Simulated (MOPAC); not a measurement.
# AlNH3 (SMILES [NH2][AlH]) at PM6-D3

Aim: the adiabatic ionisation energy of AlNH3 at PM6-D3, from 2 runs. 

The calculation is run with MOPAC 23.2.5.

10 further runs of the same task are left out: 10 set aside as unsound or not needed.

### Step 1. The system as given

The species is AlNH3 (5 atoms), meant as a doublet with charge 0. SMILES: `[NH2][AlH]`. All atoms were displaced at random from a relaxed shape. The run starts from this shape.

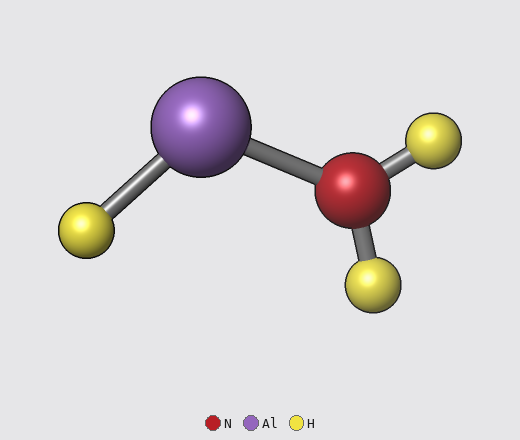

The structure, seen from a chosen angle (nitrogen red, aluminium purple, hydrogen yellow).

### Step 2. A structure relaxation at PM6-D3

mol.mop reads:

```
EF BONDS GNORM=0.05 UHF PRECISE CYCLES=300 DISP PM6-D3 AUX(PRECISION=9) THREADS=1
job AlH3N

N     -0.106946    -0.659945     0.173216
Al     0.843667     0.835370     0.142414
H      0.141250    -1.501729     0.656643
H     -1.022720    -0.797219    -0.271857
H      0.195095     2.047778    -0.724883
```

Run with:

```console
$ mopac mol.mop
```

mol.out:

```text
MOPAC v23.2.5
PM6-D3 CALCULATION RESULTS
[...]
 *  GNORM      - EXIT WHEN GRADIENT NORM DROPS BELOW 0.050
[...]
           Empirical Formula: H3 N Al  =     5 atoms
      MOLECULAR POINT GROUP   :   Cs
[...]
 CYCLE:     1 TIME:   0.008 TIME LEFT:  2.00D  GRAD.:    37.955 HEAT:  67.53519
[...]
 CYCLE:    22 TIME:   0.004 TIME LEFT:  2.00D  GRAD.:     0.048 HEAT:  65.64113
[...]
     SCF FIELD WAS ACHIEVED
[...]
                              SUM =         65.64113 KCAL/MOL = FINAL HEAT OF FORMATION
          TOTAL ENERGY            =       -269.02581 EV
          ELECTRONIC ENERGY       =       -569.18279 EV
          CORE-CORE REPULSION     =        300.15699 EV
          COSMO AREA              =         87.36 SQUARE ANGSTROMS
          COSMO VOLUME            =         72.84 CUBIC ANGSTROMS
          GRADIENT NORM           =          0.04772          =       0.02134 PER ATOM
          IONIZATION POTENTIAL    =          7.473989 EV
          ALPHA SOMO LUMO (EV)    =         -7.474  1.417
          BETA  SOMO LUMO (EV)    =         -9.729  0.474
          NO. OF ALPHA ELECTRONS  =          6
          NO. OF BETA  ELECTRONS  =          5
          MOLECULAR WEIGHT        =         44.0119         POINT GROUP:  C1
[...]
                             CARTESIAN COORDINATES
   1    N       -0.063724011    -0.712205925     0.087610478
   2   Al        0.794292621     0.836272498     0.145757020
   3    H        0.145872115    -1.423184529     0.785739303
   4    H       -1.060751593    -0.724029933    -0.129052797
   5    H        0.322841092     2.086196192    -0.694955117
           Empirical Formula: H3 N Al  =     5 atoms
      MOLECULAR POINT GROUP   :   C1
[...]
              NET ATOMIC CHARGES AND DIPOLE CONTRIBUTIONS
  ATOM NO.   TYPE          CHARGE      No. of ELECS.   s-Pop       p-Pop       d-Pop
    1          N          -0.663899        5.6639     1.53865     4.12525
    2         Al           0.257044        2.7430     1.22784     1.48591     0.02921
    3          H           0.239978        0.7600     0.76002
    4          H           0.236350        0.7636     0.76365
    5          H          -0.069474        1.0695     1.06947
 DIPOLE           X         Y         Z       TOTAL
 POINT-CHG.     0.040     0.145     0.892     0.904
 HYBRID        -0.888    -0.445     0.332     1.048
 SUM           -0.848    -0.300     1.223     1.519
[...]
                    (S**2)  =    0.756751
[...]
 * JOB ENDED NORMALLY *
[...]
```

Run time: 0.14 s. Hardware: 1 thread of Arm Neoverse N1, shared host.

Step by step:

```csv
step,energy from the first frame kept (eV),largest force (eV/Å)
0,0.0000,1.1903
1,-0.0342,0.7039
2,-0.0484,0.3558
3,-0.0504,0.5923
4,-0.0556,0.2134
5,-0.0569,0.1462
6,-0.0590,0.1087
7,-0.0658,0.2187
8,-0.0676,0.1420
9,-0.0691,0.0949
10,-0.0727,0.2369
11,-0.0749,0.3370
12,-0.0794,0.2025
13,-0.0809,0.1436
14,-0.0816,0.1076
15,-0.0820,0.0489
16,-0.0820,0.0159
17,-0.0821,0.0097
18,-0.0821,0.0096
19,-0.0821,0.0128
20,-0.0821,0.0106
21,-0.0821,0.0015
```

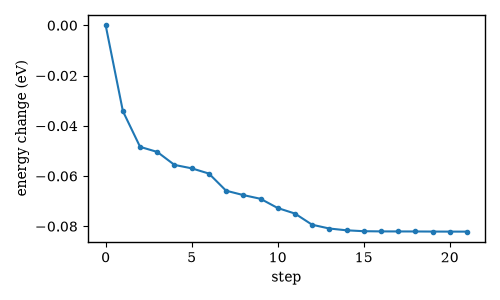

Energy along the run.

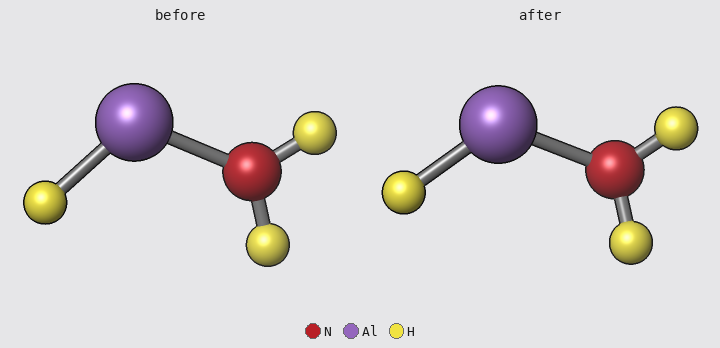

Before and after, at one scale.

After the run. Bond lengths: N1–Al2 1.771 Å, N1–H3 1.018 Å, N1–H4 1.020 Å, Al2–H5 1.578 Å. Angles: N1–Al2–H5 122.0°, Al2–N1–H3 119.2°, Al2–N1–H4 119.4°, H3–N1–H4 109.8°.

### Step 3. The singlet cation: a geometry optimisation at PM6-D3

run.mop reads:

```
PM6-D3 CHARGE=1 CYCLES=300 DISP GNORM=0.05 AUX(PRECISION=6) T=10M THREADS=1
AlH3N charge 1

N     -0.063724 +1    -0.712206 +1     0.087610 +1
Al     0.794293 +1     0.836272 +1     0.145757 +1
H      0.145872 +1    -1.423185 +1     0.785739 +1
H     -1.060752 +1    -0.724030 +1    -0.129053 +1
H      0.322841 +1     2.086196 +1    -0.694955 +1
```

Run with:

```console
$ mopac run.mop
```

run.out:

```text
MOPAC v23.2.5
PM6-D3 CALCULATION RESULTS
[...]
 *  GNORM      - EXIT WHEN GRADIENT NORM DROPS BELOW 0.050
[...]
           Empirical Formula: H3 N Al  =     5 atoms
      MOLECULAR POINT GROUP   :   C1
[...]
 CYCLE:     1 TIME:   0.008 TIME LEFT: 10.00M  GRAD.:   110.894 HEAT:  231.3508
[...]
 CYCLE:    28 TIME:   0.004 TIME LEFT: 10.00M  GRAD.:     0.025 HEAT:  207.6227
[...]
     SCF FIELD WAS ACHIEVED
[...]
                              SUM =        207.62270 KCAL/MOL = FINAL HEAT OF FORMATION
          TOTAL ENERGY            =       -262.87074 EV
          ELECTRONIC ENERGY       =       -565.50285 EV
          CORE-CORE REPULSION     =        302.63212 EV
          COSMO AREA              =         86.55 SQUARE ANGSTROMS
          COSMO VOLUME            =         71.74 CUBIC ANGSTROMS
          GRADIENT NORM           =          0.02509          =       0.01122 PER ATOM
          IONIZATION POTENTIAL    =         15.895817 EV
          HOMO LUMO ENERGIES (EV) =        -15.896 -4.597
          NO. OF FILLED LEVELS    =          5
          MOLECULAR WEIGHT        =         44.0119         POINT GROUP:  C2v
[...]
                             CARTESIAN COORDINATES
   1    N       -0.053970337    -0.689989375     0.216567760
   2   Al        0.558591925     0.844535907    -0.023008823
   3    H        0.354145878    -1.381138716     0.869306691
   4    H       -0.885669294    -1.064109296    -0.271842402
   5    H        1.122636520     2.258651343    -0.243278527
           Empirical Formula: H3 N Al  =     5 atoms
      MOLECULAR POINT GROUP   :   C2v
[...]
              NET ATOMIC CHARGES AND DIPOLE CONTRIBUTIONS
  ATOM NO.   TYPE          CHARGE      No. of ELECS.   s-Pop       p-Pop       d-Pop
    1          N          -0.622391        5.6224     1.47548     4.14691
    2         Al           0.937842        2.0622     0.97134     1.04884     0.04198
    3          H           0.314660        0.6853     0.68534
    4          H           0.314615        0.6854     0.68539
    5          H           0.055275        0.9447     0.94473
 DIPOLE           X         Y         Z       TOTAL
 POINT-CHG.     0.545     1.360    -0.215     1.481
 HYBRID        -0.225    -0.567     0.087     0.616
 SUM            0.321     0.793    -0.128     0.865
[...]
 * JOB ENDED NORMALLY *
[...]
```

It took 0.12 s on 1 thread of Arm Neoverse N1, shared host.

The path in brief:

```csv
step,energy from the first frame kept (eV),largest force (eV/Å)
0,0.0000,3.6139
2,-0.2417,2.3677
4,-0.4857,1.4798
6,-0.7240,1.2916
8,-0.9128,0.7030
10,-0.9994,0.7807
12,-1.0213,0.1961
14,-1.0266,0.0963
16,-1.0282,0.0362
18,-1.0283,0.0254
20,-1.0286,0.0250
22,-1.0289,0.0234
24,-1.0289,0.0052
26,-1.0289,0.0027
27,-1.0289,0.0007
```

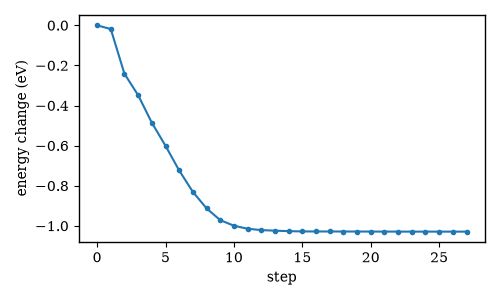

Energy along the run.

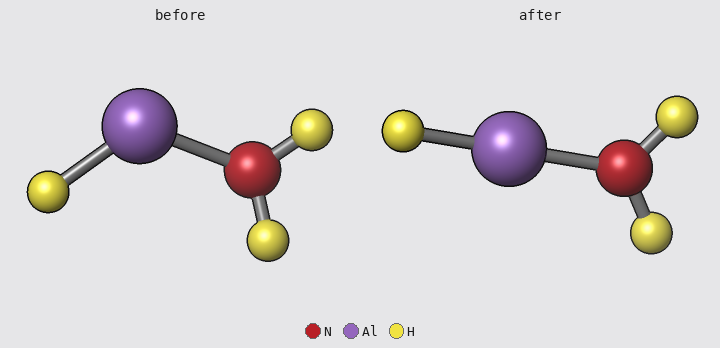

Before and after, at one scale.

After the run. Bond lengths: N1–Al2 1.670 Å, N1–H3 1.035 Å, N1–H4 1.035 Å, Al2–H5 1.538 Å. Angles: N1–Al2–H5 180.0°, Al2–N1–H3 124.0°, Al2–N1–H4 124.0°, H3–N1–H4 111.9°.

### Step 4. Outcome

Level: PM6-D3.

| quantity | value |
| --- | --- |
| run 1, PM6-D3: total energy at the end | -9.88652 Eh |
| run 1, PM6-D3: dipole moment | 1.52 D |
| run 1, PM6-D3: HOMO energy (over α and β) | -7.47 eV |
| run 1, PM6-D3: LUMO energy (over α and β) | 0.47 eV |
| run 1, PM6-D3: dispersion energy | -0.70 kJ/mol |
| run 1, PM6-D3: heat of formation | 65.6 kcal/mol |
| run 1, PM6-D3: ⟨S²⟩ | 0.757 |
| singlet cation: total energy at the end | -9.66032 Eh |
| singlet cation: HOMO energy | -15.90 eV |
| singlet cation: LUMO energy | -4.60 eV |
| singlet cation: HOMO–LUMO gap | 11.30 eV |
| singlet cation: dispersion energy | -0.53 kJ/mol |
| singlet cation: heat of formation | 207.6 kcal/mol |
| adiabatic ionisation energy (to the singlet cation, no zero-point term) | 6.157 eV |

**Reading.** The adiabatic ionisation energy (to the singlet cation, no zero-point term) is 6.16 eV (594 kJ/mol). The optimisation (run 1, PM6-D3) took 21 steps and changed the energy by -0.082 eV. The optimisation (singlet cation) took 27 steps and changed the energy by -1.029 eV.
